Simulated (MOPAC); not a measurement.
# CH3S2 (methyldithio radical) at MNDO

What is the adiabatic ionisation energy of CH3S2 (methyldithio radical) at MNDO? 

The calculation is run with MOPAC 23.2.5.

8 further runs of the same task are left out: 8 set aside as unsound or not needed.

## Step 1: The system as given

The species is CH3S2 (6 atoms), meant as a doublet with charge 0. As SMILES, `CS[S]`. All atoms were displaced at random from a relaxed shape. The run starts from this shape.

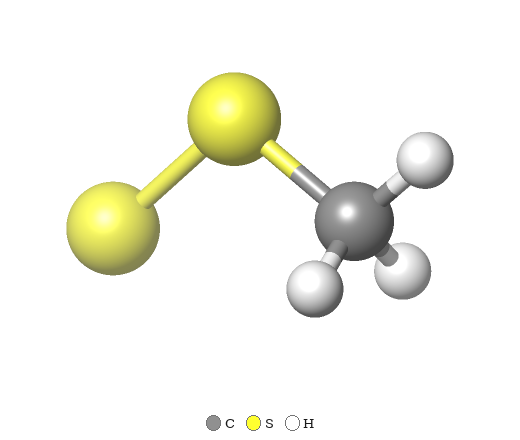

Viewed from a chosen angle; carbon grey, sulfur yellow, hydrogen white.

## Step 2: A geometry optimisation at MNDO

Input file calc.mop:

```
BONDS CYCLES=300 DISP CHARGE=0 GNORM=0.01 GRADIENTS EF MNDO AUX(PRECISION=6) T=10M THREADS=1
CH3S2 optimise

C     -0.320379     0.443529    -0.174725
S      0.024090    -0.829907     1.019739
S      1.600141    -1.763326     0.371550
H     -1.224777     0.992660     0.178740
H      0.507343     1.124053    -0.262159
H     -0.543501     0.001385    -1.152382
```

On the command line:

```sh
mopac calc.mop
```

calc.out:

```text
MOPAC v23.2.5
MNDO CALCULATION RESULTS
[...]
 *  GNORM      - EXIT WHEN GRADIENT NORM DROPS BELOW 0.010
[...]
           Empirical Formula: C H3 S2  =     6 atoms
      MOLECULAR POINT GROUP   :   Cs
[...]
 CYCLE:     1 TIME:   0.008 TIME LEFT: 10.00M  GRAD.:    91.216 HEAT:  20.92916
[...]
 CYCLE:    37 TIME:   0.000 TIME LEFT: 10.00M  GRAD.:     0.038 HEAT:  17.53937
[...]
     SCF FIELD WAS ACHIEVED
[...]
                              SUM =         17.53937 KCAL/MOL = FINAL HEAT OF FORMATION
          TOTAL ENERGY            =       -627.43095 EV
          ELECTRONIC ENERGY       =      -1465.47965 EV
          CORE-CORE REPULSION     =        838.04871 EV
          COSMO AREA              =        103.25 SQUARE ANGSTROMS
          COSMO VOLUME            =         90.01 CUBIC ANGSTROMS
          GRADIENT NORM           =          0.03764          =       0.01537 PER ATOM
          IONIZATION POTENTIAL    =          9.671237 EV
          ALPHA SOMO LUMO (EV)    =         -9.828  0.122
          BETA  SOMO LUMO (EV)    =         -9.671 -1.477
          NO. OF ALPHA ELECTRONS  =         10
          NO. OF BETA  ELECTRONS  =          9
          MOLECULAR WEIGHT        =         79.1547         POINT GROUP:  Cs
[...]
                             CARTESIAN COORDINATES
   1    C       -0.324796617     0.426106212    -0.158883698
   2    S        0.060179491    -0.825271229     0.975272276
   3    S        1.569245444    -1.757480008     0.398213071
   4    H       -1.218429491     0.951285840     0.227734254
   5    H        0.501356151     1.154238334    -0.259768559
   6    H       -0.557905080     0.013602370    -1.158040939
           Empirical Formula: C H3 S2  =     6 atoms
      MOLECULAR POINT GROUP   :   Cs
[...]
              NET ATOMIC CHARGES AND DIPOLE CONTRIBUTIONS
  ATOM NO.   TYPE          CHARGE      No. of ELECS.   s-Pop       p-Pop
    1          C          -0.071375        4.0714     1.24869     2.82269
    2          S           0.072399        5.9276     1.83449     4.09311
    3          S          -0.083572        6.0836     1.94189     4.14168
    4          H           0.037612        0.9624     0.96239
    5          H           0.022485        0.9775     0.97751
    6          H           0.022451        0.9775     0.97755
 DIPOLE           X         Y         Z       TOTAL
 POINT-CHG.    -0.724     0.570     0.122     0.930
 HYBRID        -0.173     0.987    -1.046     1.449
 SUM           -0.897     1.557    -0.924     2.021
[...]
                    (S**2)  =    0.751904
[...]
 * JOB ENDED NORMALLY *
[...]
```

It took 0.08 s on 1 thread of Arm Neoverse N1, shared host.

Step by step:

```tsv
step	energy from the first frame kept (eV)	largest force (eV/Å)
0	0.0000	2.2863
2	-0.1264	0.8599
4	-0.1422	0.3423
6	-0.1460	0.0744
8	-0.1465	0.0637
10	-0.1468	0.0519
12	-0.1470	0.0090
14	-0.1470	0.0016
16	-0.1470	0.0019
18	-0.1470	0.0023
20	-0.1470	0.0052
22	-0.1470	0.0054
24	-0.1470	0.0100
26	-0.1470	0.0012
28	-0.1470	0.0012
30	-0.1470	0.0012
32	-0.1470	0.0012
34	-0.1470	0.0012
36	-0.1470	0.0012
```

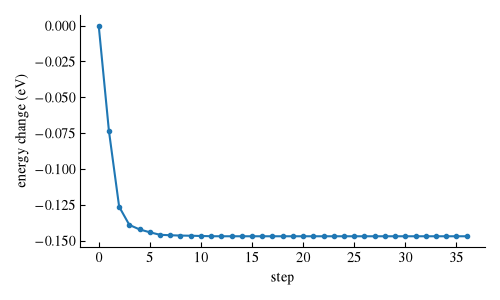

Energy along the run.

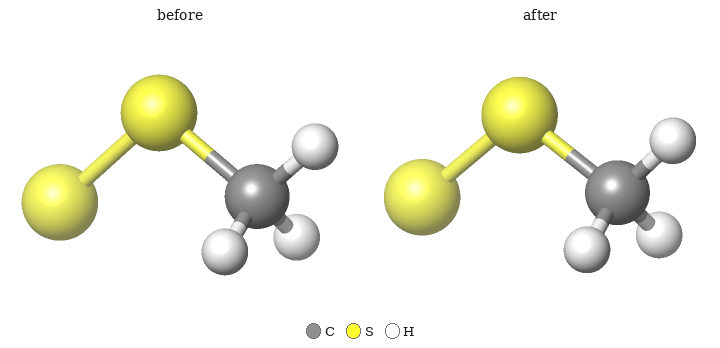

Before and after, at one scale.

After the run. Bond lengths: C1–S2 1.732 Å, S2–S3 1.865 Å, C1–H4 1.106 Å, C1–H5 1.106 Å, C1–H6 1.106 Å. Angles: C1–S2–S3 109.8°, S2–C1–H4 107.1°, S2–C1–H5 111.7°, S2–C1–H6 111.7°, H4–C1–H5 108.8°, H4–C1–H6 108.8°, H5–C1–H6 108.7°.

## Step 3: The singlet cation: a structure relaxation at MNDO

Input file run.mop:

```
CHARGE=1 CYCLES=300 GNORM=0.05 DISP MNDO AUX(PRECISION=9) THREADS=1
optimise of CH3S2

C -0.324797 1 0.426106 1 -0.158884 1
S 0.060179 1 -0.825271 1 0.975272 1
S 1.569245 1 -1.757480 1 0.398213 1
H -1.218429 1 0.951286 1 0.227734 1
H 0.501356 1 1.154238 1 -0.259769 1
H -0.557905 1 0.013602 1 -1.158041 1
```

On the command line:

```sh
mopac run.mop
```

run.out, shortened:

```text
MOPAC v23.2.5
MNDO CALCULATION RESULTS
[...]
 *  GNORM      - EXIT WHEN GRADIENT NORM DROPS BELOW 0.050
[...]
           Empirical Formula: C H3 S2  =     6 atoms
      MOLECULAR POINT GROUP   :   Cs
[...]
 CYCLE:     1 TIME:   0.000 TIME LEFT:  2.00D  GRAD.:    58.129 HEAT:  240.0629
[...]
 CYCLE:    15 TIME:   0.000 TIME LEFT:  2.00D  GRAD.:     0.044 HEAT:  238.7988
[...]
     SCF FIELD WAS ACHIEVED
[...]
                              SUM =        238.79881 KCAL/MOL = FINAL HEAT OF FORMATION
          TOTAL ENERGY            =       -617.83623 EV
          ELECTRONIC ENERGY       =      -1456.74084 EV
          CORE-CORE REPULSION     =        838.90461 EV
          COSMO AREA              =        103.07 SQUARE ANGSTROMS
          COSMO VOLUME            =         89.53 CUBIC ANGSTROMS
          GRADIENT NORM           =          0.04382          =       0.01789 PER ATOM
          IONIZATION POTENTIAL    =         16.634108 EV
          HOMO LUMO ENERGIES (EV) =        -16.634 -9.233
          NO. OF FILLED LEVELS    =          9
          MOLECULAR WEIGHT        =         79.1547         POINT GROUP:  Cs
[...]
                             CARTESIAN COORDINATES
   1    C       -0.343930096     0.451099077    -0.167801908
   2    S        0.093466203    -0.833097033     0.943926570
   3    S        1.561147128    -1.772674052     0.428811273
   4    H       -1.236921192     0.941243944     0.268697256
   5    H        0.479010534     1.184873806    -0.260769220
   6    H       -0.593084207     0.036561614    -1.163004794
           Empirical Formula: C H3 S2  =     6 atoms
      MOLECULAR POINT GROUP   :   Cs
[...]
              NET ATOMIC CHARGES AND DIPOLE CONTRIBUTIONS
  ATOM NO.   TYPE          CHARGE      No. of ELECS.   s-Pop       p-Pop
    1          C          -0.106597        4.1066     1.26730     2.83929
    2          S           0.437576        5.5624     1.85471     3.70771
    3          S           0.389336        5.6107     1.95749     3.65317
    4          H           0.107676        0.8923     0.89232
    5          H           0.085868        0.9141     0.91413
    6          H           0.086141        0.9139     0.91386
 DIPOLE           X         Y         Z       TOTAL
 POINT-CHG.    -0.281     0.302    -0.056     0.416
 HYBRID        -0.070     0.783    -0.905     1.199
 SUM           -0.351     1.085    -0.961     1.491
[...]
 * JOB ENDED NORMALLY *
[...]
```

Run time: 0.06 s. Hardware: 1 thread of Arm Neoverse N1, shared host.

Steps, from the record of the run:

```tsv
step	energy from the first frame kept (eV)	largest force (eV/Å)
0	0.0000	1.8906
1	-0.0450	0.3932
2	-0.0487	0.1801
3	-0.0498	0.1617
4	-0.0501	0.3589
5	-0.0520	0.1202
6	-0.0531	0.1031
7	-0.0540	0.1567
8	-0.0546	0.0658
9	-0.0547	0.0272
10	-0.0548	0.0112
11	-0.0548	0.0064
12	-0.0548	0.0037
13	-0.0548	0.0017
14	-0.0548	0.0011
```

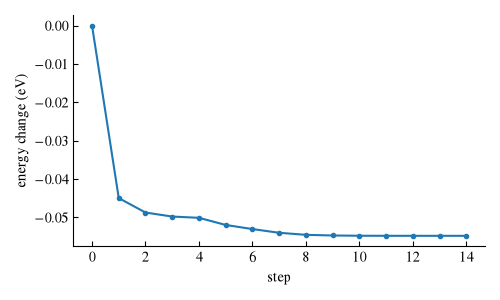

Energy along the run.

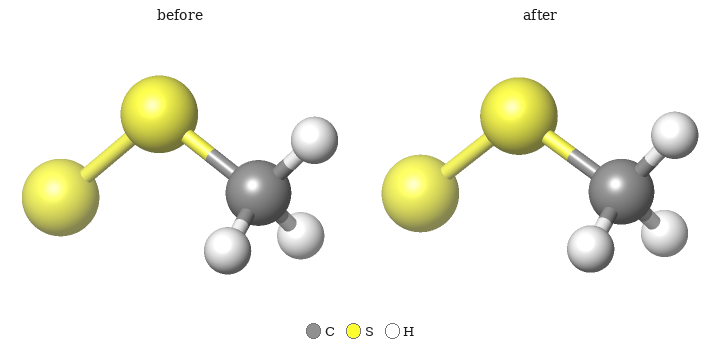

Before and after, at one scale.

After the run. Bond lengths: C1–S2 1.754 Å, S2–S3 1.817 Å, C1–H4 1.108 Å, C1–H5 1.106 Å, C1–H6 1.107 Å. Angles: C1–S2–S3 113.6°, S2–C1–H4 106.0°, S2–C1–H5 110.7°, S2–C1–H6 110.6°, H4–C1–H5 109.8°, H4–C1–H6 109.8°, H5–C1–H6 109.9°.

## Step 4: Outcome

At MNDO:

| quantity | value |
| --- | --- |
| run 1, MNDO: total energy at the end | -23.05766 Eh |
| run 1, MNDO: dipole moment | 2.02 D |
| run 1, MNDO: HOMO energy (over α and β) | -9.67 eV |
| run 1, MNDO: LUMO energy (over α and β) | -1.48 eV |
| run 1, MNDO: heat of formation | 17.5 kcal/mol |
| run 1, MNDO: ⟨S²⟩ | 0.752 |
| singlet cation: total energy at the end | -22.70506 Eh |
| singlet cation: HOMO energy | -16.63 eV |
| singlet cation: LUMO energy | -9.23 eV |
| singlet cation: HOMO–LUMO gap | 7.40 eV |
| singlet cation: heat of formation | 238.8 kcal/mol |
| adiabatic ionisation energy (to the singlet cation, no zero-point term) | 9.595 eV |

What this shows: The adiabatic ionisation energy (to the singlet cation, no zero-point term) is 9.59 eV (926 kJ/mol). The optimisation (run 1, MNDO) took 36 steps and changed the energy by -0.147 eV. The optimisation (singlet cation) took 14 steps and changed the energy by -0.055 eV.
